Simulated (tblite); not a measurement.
## Geometry relaxation, with input and output: CH4CuO3S (charge +1)

- system: CH4CuO3S, charge +1
- method: GFN2-xTB geometry optimisation, gas phase (tblite 0.8.0)

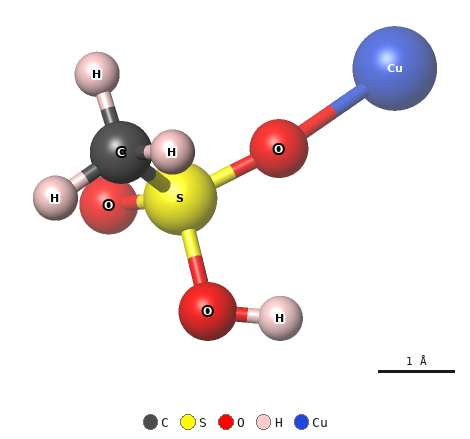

Figure 1. The starting structure (ball-and-stick view, seen at a tilt). Sticks mark near contacts. Bond lengths as drawn: Cu–O 2.08 Å, C–H 1.08 to 1.12 Å, C–S 1.76 Å, H–O 0.97 Å and O–S 1.45 to 1.63 Å.

### Input file
```
{"job": {"kind": "relax", "xc": "GFN2-xTB", "basis": "xTB"}, "charge": 1, "multiplicity": 1}
C     -1.069000    -0.287600     0.028700
S      0.456300     0.574500    -0.092100
O      0.897900     0.975400     1.262400
O      0.413400     1.505700    -1.196300
O      1.437100    -0.671300    -0.482700
H     -1.032000    -1.046400     0.809600
H     -1.836500     0.482300     0.278600
H     -1.292700    -0.716400    -0.939400
H      2.080700    -0.789600     0.231500
Cu     1.542900     2.196900     2.810800
```

The first line tells a small driver script what to run in tblite; the rest is the geometry in Å.

Hardware: 1 CPU thread, shared host.

Run as:
```bash
OMP_NUM_THREADS=1 python <driver script> task.json out
```

### The program's output
```
step      E/eV     max force
  0    -628.17564    2.482
  1    -628.29036    2.276
  2    -628.34830    0.970
  3    -628.39258    0.847
  4    -628.44994    0.913
  5    -628.46868    0.537
  6    -628.48023    0.344
  7    -628.48647    0.331
  8    -628.49146    0.281
  9    -628.49553    0.205
 10    -628.49957    0.290
 11    -628.50384    0.284
 12    -628.51000    0.318
 13    -628.51943    0.386
 14    -628.53107    0.359
 15    -628.54035    0.262
 16    -628.54701    0.207
 17    -628.55377    0.248
 18    -628.56398    0.323
 19    -628.57729    0.497
 20    -628.59265    0.495
 21    -628.60933    1.008
 22    -628.65522    1.281
 23    -628.65331    1.796
 24    -628.70562    1.545
 25    -628.74060    1.323
 26    -628.80192    1.365
 27    -628.85519    1.231
 28    -628.90315    0.793
 29    -628.92336    0.515
 30    -628.94742    0.682
 31    -628.96669    0.573
 32    -628.97938    0.251
 33    -628.98550    0.147
 34    -628.98790    0.137
 35    -628.99077    0.134
 36    -628.99298    0.116
 37    -628.99439    0.093
 38    -628.99512    0.063
 39    -628.99561    0.055
 40    -628.99623    0.065
 41    -628.99691    0.092
 42    -628.99738    0.071
 43    -628.99764    0.045
 44    -628.99784    0.037
 45    -628.99809    0.063
 46    -628.99838    0.076
 47    -628.99862    0.052
 48    -628.99878    0.043
 49    -628.99896    0.042
 50    -628.99933    0.095
 51    -628.99999    0.152
 52    -629.00082    0.164
 53    -629.00152    0.100
 54    -629.00182    0.037
 55    -629.00190    0.034
 56    -629.00202    0.048
 57    -629.00218    0.052
 58    -629.00230    0.035
 59    -629.00237    0.039
 60    -629.00241    0.021
 61    -629.00247    0.027
 62    -629.00253    0.039
 63    -629.00263    0.050
 64    -629.00273    0.048
 65    -629.00287    0.038
 66    -629.00304    0.033
 67    -629.00319    0.035
 68    -629.00329    0.037
 69    -629.00337    0.039
 70    -629.00349    0.050
 71    -629.00355    0.090
 72    -629.00377    0.040
 73    -629.00397    0.028
 74    -629.00415    0.029
 75    -629.00431    0.062
 76    -629.00451    0.114
 77    -629.00481    0.092
 78    -629.00528    0.065
 79    -629.00561    0.029
 80    -629.00441    0.332
 81    -629.00583    0.021
 82    -629.00591    0.019
 83    -629.00597    0.092
 84    -629.00603    0.024
 85    -629.00606    0.023
 86    -629.00609    0.027
 87    -629.00610    0.020
 88    -629.00613    0.014
 89    -629.00617    0.019
 90    -629.00625    0.030
 91    -629.00638    0.037
 92    -629.00650    0.023
 93    -629.00602    0.268
 94    -629.00674    0.012
 95    -629.00682    0.025
 96    -629.00646    0.272
 97    -629.00695    0.027
 98    -629.00704    0.039
 99    -628.99164    1.087
100    -629.00709    0.026
101    -629.00714    0.020
102    -629.00344    0.599
103    -629.00724    0.014
104    -629.00733    0.020
105    -628.93429    2.044
106    -629.00737    0.012
107    -629.00740    0.012
108    -629.00252    0.672
109    -629.00748    0.015
110    -629.00755    0.023
111    -628.95801    1.829
112    -629.00759    0.021
113    -629.00763    0.022
114    -628.90136    2.498
115    -629.00767    0.016
116    -629.00771    0.013
117    -628.94909    1.969
118    -629.00777    0.013
119    -629.00782    0.016
120    -628.93868    2.109
121    -629.00787    0.022
122    -629.00792    0.026
123    -628.90332    2.393
124    -629.00792    0.019
125    -629.00797    0.018
126    -628.89163    2.568
127    -629.00802    0.017
128    -629.00805    0.016
129    -629.00797    0.037
130    -629.00811    0.016
131    -629.00819    0.016
132    -629.00855    0.102
133    -629.00870    0.102
134    -629.00894    0.145
135    -629.00897    0.054
136    -629.00913    0.082
137    -629.00937    0.191
138    -629.00962    0.100
139    -629.00990    0.056
140    -629.01022    0.120
141    -629.01040    0.038
142    -629.01055    0.053
143    -629.01066    0.016
144    -629.01070    0.031
145    -629.01074    0.016
146    -629.01077    0.015
147    -629.01079    0.016
148    -629.01080    0.006
```

### Trajectory as extended XYZ (Å, eV, eV/Å), 10 of the 149 frames kept, from step=0 to step=148
```
10
Properties=species:S:1:pos:R:3:forces:R:3 step=0 energy=-628.17564
C    -1.0690   -0.2876    0.0287   -1.2300   0.5830   0.6590
S     0.4563    0.5745   -0.0921    0.6290  -0.2610  -2.3870
O     0.8979    0.9754    1.2624    0.2970   0.7400   0.5070
O     0.4134    1.5057   -1.1963    0.2960  -0.8840   2.0130
O     1.4371   -0.6713   -0.4827   -0.1350   1.1100   0.9180
H    -1.0320   -1.0464    0.8096    0.0550   0.1770  -0.2100
H    -1.8365    0.4823    0.2786    0.4770  -0.7110  -0.2080
H    -1.2927   -0.7164   -0.9394    0.0540  -0.0250  -0.0050
H     2.0807   -0.7896    0.2315   -0.1240  -0.2040  -0.4360
Cu    1.5429    2.1969    2.8108   -0.3170  -0.5230  -0.8520
10
Properties=species:S:1:pos:R:3:forces:R:3 step=16 energy=-628.54701
C    -1.1012   -0.2654    0.0284    0.0940  -0.0500   0.0090
S     0.4803    0.5381   -0.0550    0.0480   0.0080   0.0850
O     0.7910    0.8304    1.3752    0.1760  -0.0630  -0.0160
O     0.5532    1.6273   -0.9435   -0.0930   0.1830   0.0230
O     1.5161   -0.5615   -0.4968   -0.1660   0.0320   0.1180
H    -0.9990   -0.9817    0.8319   -0.0940  -0.1660  -0.0730
H    -1.8587    0.4644    0.2966    0.0930   0.0090  -0.1530
H    -1.3240   -0.7344   -0.9225   -0.0310  -0.0060   0.0500
H     2.1084   -0.9114    0.1745   -0.0500  -0.0680  -0.0020
Cu    1.4322    2.2178    2.4220    0.0230   0.1210  -0.0420
10
Properties=species:S:1:pos:R:3:forces:R:3 step=33 energy=-628.98550
C    -1.0573   -0.2731    0.0342   -0.0200   0.0070   0.0400
S     0.5290    0.4908    0.2675    0.0240  -0.1110   0.0100
O     0.9088    0.4926    1.6772   -0.1040   0.0490  -0.0430
O     0.5924    1.8229   -0.2857   -0.0500   0.0680   0.0230
O     1.5371   -0.4091   -0.5069   -0.0110  -0.0370  -0.0840
H    -1.1421   -1.0465    0.7866   -0.0600  -0.1080  -0.0160
H    -1.8212    0.4766    0.1913   -0.0550   0.0670   0.0000
H    -1.1443   -0.6804   -0.9682    0.0900   0.0300   0.0390
H     1.9403   -1.1348   -0.0206    0.1100  -0.0830  -0.0040
Cu    1.2554    2.4845    1.5355    0.0760   0.1200   0.0370
10
Properties=species:S:1:pos:R:3:forces:R:3 step=49 energy=-628.99896
C    -1.0720   -0.2778    0.0448    0.0130   0.0030  -0.0200
S     0.5174    0.4790    0.2919    0.0090  -0.0330   0.0200
O     0.8963    0.5114    1.6995    0.0000  -0.0250  -0.0320
O     0.5768    1.8101   -0.2713   -0.0270   0.0260  -0.0030
O     1.5181   -0.4256   -0.4969   -0.0250   0.0030  -0.0020
H    -1.1862   -1.0838    0.7609   -0.0050   0.0120  -0.0160
H    -1.8382    0.4746    0.1913    0.0090   0.0000   0.0320
H    -1.1162   -0.6507   -0.9722    0.0040  -0.0110  -0.0140
H     1.9996   -1.1271   -0.0443    0.0030   0.0120   0.0400
Cu    1.3028    2.5135    1.5072    0.0190   0.0110  -0.0060
10
Properties=species:S:1:pos:R:3:forces:R:3 step=66 energy=-629.00304
C    -1.0929   -0.2762    0.0373    0.0170   0.0020   0.0020
S     0.4992    0.4676    0.2936    0.0040   0.0100  -0.0190
O     0.8957    0.5046    1.6949   -0.0110   0.0140   0.0260
O     0.5723    1.7981   -0.2762   -0.0120  -0.0090   0.0050
O     1.4801   -0.4729   -0.4791    0.0100  -0.0260  -0.0030
H    -1.1899   -1.1195    0.7113   -0.0090   0.0060   0.0020
H    -1.8630    0.4616    0.2337    0.0310  -0.0090   0.0080
H    -1.1416   -0.6025   -0.9957   -0.0140   0.0120  -0.0080
H     2.0768   -1.0395    0.0233   -0.0040   0.0070  -0.0090
Cu    1.3615    2.5023    1.4678   -0.0110  -0.0080  -0.0040
10
Properties=species:S:1:pos:R:3:forces:R:3 step=82 energy=-629.00591
C    -1.1058   -0.2619    0.0360   -0.0100  -0.0150  -0.0060
S     0.5021    0.4346    0.2962   -0.0070   0.0040  -0.0040
O     0.8795    0.5207    1.7011    0.0040  -0.0020  -0.0110
O     0.6227    1.7444   -0.3185    0.0050   0.0000   0.0050
O     1.4379   -0.5890   -0.4236   -0.0030  -0.0010   0.0100
H    -1.1893   -1.1694    0.6224    0.0000   0.0000   0.0150
H    -1.8516    0.4623    0.3425    0.0030  -0.0030   0.0000
H    -1.2051   -0.4813   -1.0213    0.0020   0.0130  -0.0080
H     2.1954   -0.9560    0.0457    0.0050   0.0000  -0.0010
Cu    1.3126    2.5192    1.4303    0.0010   0.0040   0.0020
10
Properties=species:S:1:pos:R:3:forces:R:3 step=99 energy=-628.99164
C    -1.1227   -0.2464    0.0313   -0.0600  -0.0370  -0.0060
S     0.4980    0.3964    0.3262    0.0220   0.0020  -0.0370
O     0.8142    0.5700    1.7393   -0.0060  -0.0050  -0.0920
O     0.7280    1.6583   -0.3665    0.0080  -0.1030   0.0620
O     1.3694   -0.7499   -0.2823    1.0250   0.0500   0.3580
H    -1.1915   -1.2251    0.4972   -0.0040   0.0690  -0.0120
H    -1.8486    0.4365    0.4612    0.0230  -0.0450  -0.0360
H    -1.2592   -0.3273   -1.0432    0.0020   0.0180   0.0620
H     2.3267   -0.8270   -0.0344   -1.0140   0.0480  -0.3050
Cu    1.2840    2.5380    1.3820    0.0030   0.0040   0.0040
10
Properties=species:S:1:pos:R:3:forces:R:3 step=115 energy=-629.00767
C    -1.1182   -0.2528    0.0321   -0.0010   0.0010   0.0000
S     0.4982    0.4090    0.3161    0.0000  -0.0010  -0.0010
O     0.8365    0.5523    1.7259    0.0010  -0.0020  -0.0010
O     0.6924    1.6881   -0.3487    0.0010  -0.0010   0.0020
O     1.3913   -0.6964   -0.3297    0.0070  -0.0090   0.0100
H    -1.1917   -1.2061    0.5427   -0.0030   0.0030   0.0030
H    -1.8526    0.4450    0.4174    0.0010   0.0020  -0.0040
H    -1.2404   -0.3805   -1.0377    0.0000  -0.0020   0.0000
H     2.2839   -0.8664   -0.0072   -0.0050   0.0100  -0.0110
Cu    1.2990    2.5312    1.3999   -0.0020  -0.0010   0.0010
10
Properties=species:S:1:pos:R:3:forces:R:3 step=132 energy=-629.00855
C    -1.1219   -0.2509    0.0298    0.0230   0.0300   0.0020
S     0.4951    0.4019    0.3285    0.0130   0.0360  -0.0300
O     0.8121    0.5603    1.7413    0.0060   0.0000   0.0020
O     0.7188    1.6717   -0.3485   -0.0100  -0.0320   0.0190
O     1.3779   -0.7230   -0.2953    0.0910  -0.0380   0.0260
H    -1.2012   -1.2043    0.5367   -0.0100  -0.0330   0.0280
H    -1.8541    0.4493    0.4120   -0.0240   0.0210   0.0190
H    -1.2408   -0.3755   -1.0394    0.0090  -0.0060  -0.0440
H     2.3071   -0.8342   -0.0551   -0.0920   0.0270  -0.0270
Cu    1.3052    2.5281    1.4009   -0.0070  -0.0040   0.0040
10
Properties=species:S:1:pos:R:3:forces:R:3 step=148 energy=-629.01080
C    -1.1244   -0.2412    0.0257    0.0010   0.0010   0.0000
S     0.4976    0.3822    0.3549    0.0010  -0.0030   0.0040
O     0.7622    0.5717    1.7745    0.0010  -0.0040  -0.0020
O     0.7863    1.6268   -0.3437    0.0010   0.0050  -0.0040
O     1.3634   -0.7829   -0.2164   -0.0020   0.0030   0.0040
H    -1.2357   -1.1838    0.5495    0.0000   0.0010   0.0000
H    -1.8519    0.4801    0.3799    0.0020  -0.0020  -0.0020
H    -1.2185   -0.3842   -1.0448   -0.0020   0.0010   0.0010
H     2.3270   -0.7606   -0.1957   -0.0010   0.0010   0.0000
Cu    1.2923    2.5155    1.4270   -0.0020  -0.0030  -0.0020
```

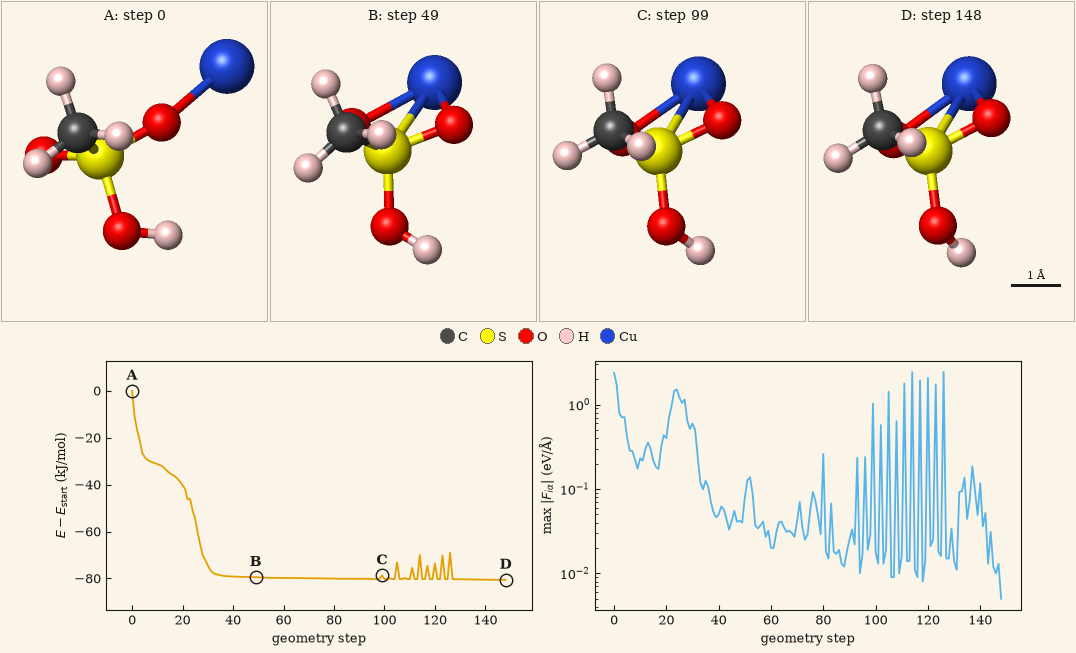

Figure 2. Frames of the relaxation (ball-and-stick view, seen at a tilt) above the curves, on which the letters mark them (steps are counted from 0).

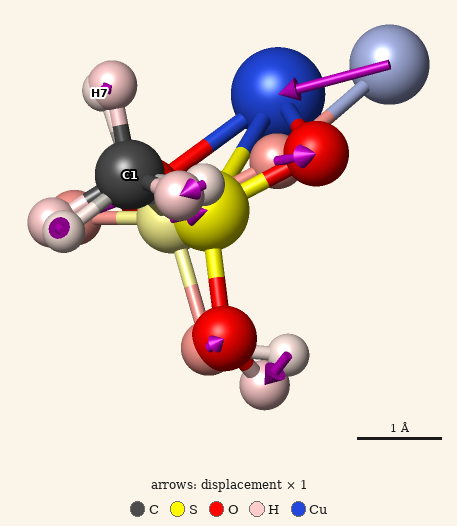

Figure 3. Start (faint) and end (solid) with the displacements as pink arrows, at true length (ball-and-stick view, seen at a tilt). The two geometries are laid on each other by the best rigid fit. Cu10 moves most after the best rigid fit: 1.40 Å. Largest moves by element: Cu 1.40 Å, O 0.96 Å, H 0.54 Å, S 0.49 Å, C 0.06 Å. Among the contacts that change: O4–Cu10 4.220 → 2.045 Å, S2–Cu10 3.499 → 2.516 Å, S2–O5 1.633 → 1.560 Å, C1–H7 1.115 → 1.084 Å. New bonds form: O4–Cu10 (4.22 → 2.04 Å), S2–Cu10 (3.50 → 2.52 Å). Among the angles that change: S2–O3–Cu10 159.3° → 90.3°, S2–O5–H9 108.4° → 122.0°, O3–S2–O4 122.3° → 108.7°. After 148 geometry steps the energy has fallen by 80.6 kJ/mol. Largest force component: 2.4 eV/Å at the start, 0.005 eV/Å at the end. (Atoms are counted from 1 in the order of the input.)

### Results in brief

- outcome: converged
- total energy: −629.0108 eV
- peak memory: 0.4 GiB

Run time: the GFN2-xTB geometry optimisation behind this (10 atoms in its input) needed 0.44 s on one thread of AMD EPYC 9R45. The machine was shared with other jobs, which can slow a run.
